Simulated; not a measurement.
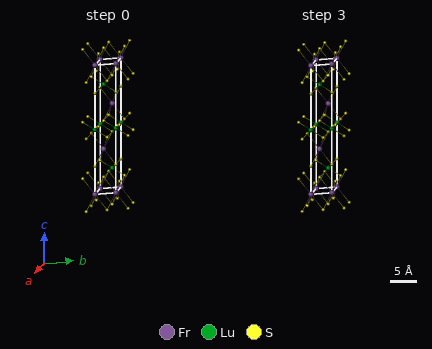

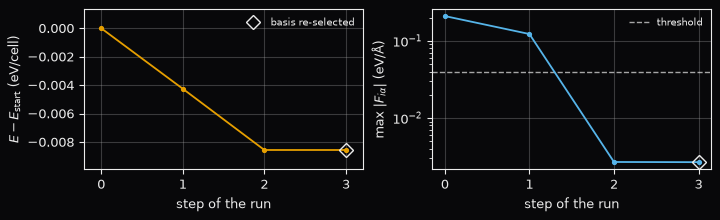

First and last geometry of a relaxation of crystalline FrLuS₂ (built on the CsLuS2-type type) (coarse preliminary run), with the history of the run. A ball-and-stick model of the conventional cell (3 times the calculation's cell), seen slightly off an axis. Lengths and directions refer to the drawn axes.

Case: volume 34.627 Å^3/atom.

Method: DFT PBEsol, scalar-relativistic, plane waves, PAW.

Input
```yaml
crystal:
  lattice:
    - [2.1358123328, 1.2331118253, 8.7652191686]
    - [-2.1358123328, 1.2331118253, 8.7652191686]
    - [0.0, -2.4662236506, 8.7652191686]
  atoms:
    - { symbol: Fr, position: [0.0, 0.0, 0.0] }
    - { symbol: Lu, position: [0.5, 0.5, 0.5] }
    - { symbol: S, position: [0.7818820826, 0.7818820826, 0.7818820826] }
    - { symbol: S, position: [0.2181179174, 0.2181179174, 0.2181179174] }
basis:
  ecutwfc: 600
  ecutrho_ratio: 5
kpoints:
  mp_grid: { grid: [6, 6, 6] }
hamiltonian:
  xc: pbesol
scf:
  occupations: { method: gaussian, width: 0.05 }
output:
  forces: true
  stress: true
  eigenvalues: true
relax:
  f_tol: 0.04
  max_steps: 40
  cell: { stress_tol: 0.4, fix: [volume] }
```

Command:
```bash
dft run input.yaml --threads 4 --pin off --max-ram 4096MiB --backend cpu --events-out ev --progress --plain --runs-dir out
```

**What do the curves and the structures tell?**

It converged. After 2 accepted moves (3 points after the start) the energy has fallen by 8.6 meV per cell of the calculation. Largest force component: 0.21 eV/Å at the start, 0.0027 eV/Å at the end. The pressure goes from −6.04 to −6.45 GPa. The SCF was repeated once at an unchanged geometry on a basis and grid sized afresh for the cell, which shifted the energy by less than 0.05 meV per cell of the calculation at most. The largest moves relative to the cell, 0.038 Å, are those of S3 and S4. S4 goes along +c. Fr and Lu stay in place. The drawn cell changes at constant volume: a = b 4.272 → 4.279 Å (+0.2 %), c 26.296 → 26.208 Å (−0.3 %). Near-neighbour distances that change, for instance: Fr1–S3 3.907 → 3.872 Å, Lu2–S3 2.813 → 2.833 Å. The space group stays R-3m (No. 166).

```json
{"step": "0", "E − E(0), meV/atom": "0.00", "largest force component, eV/Å": "0.2106", "pressure, GPa": "-6.04", "note": ""}
{"step": "1", "E − E(0), meV/atom": "-1.06", "largest force component, eV/Å": "0.1231", "pressure, GPa": "-6.64", "note": ""}
{"step": "2", "E − E(0), meV/atom": "-2.14", "largest force component, eV/Å": "0.0027", "pressure, GPa": "-6.45", "note": ""}
{"step": "3", "E − E(0), meV/atom": "-2.14", "largest force component, eV/Å": "0.0027", "pressure, GPa": "-6.45", "note": "same geometry, new basis"}
```

Cost: a run of the PBEsol fixed-volume relaxation behind this (4 atoms in its input) took 19 s (wall time) on 4 threads of Arm Neoverse V1, with a peak memory of 0.93 GiB. The host was shared with other jobs. The program was a development build.
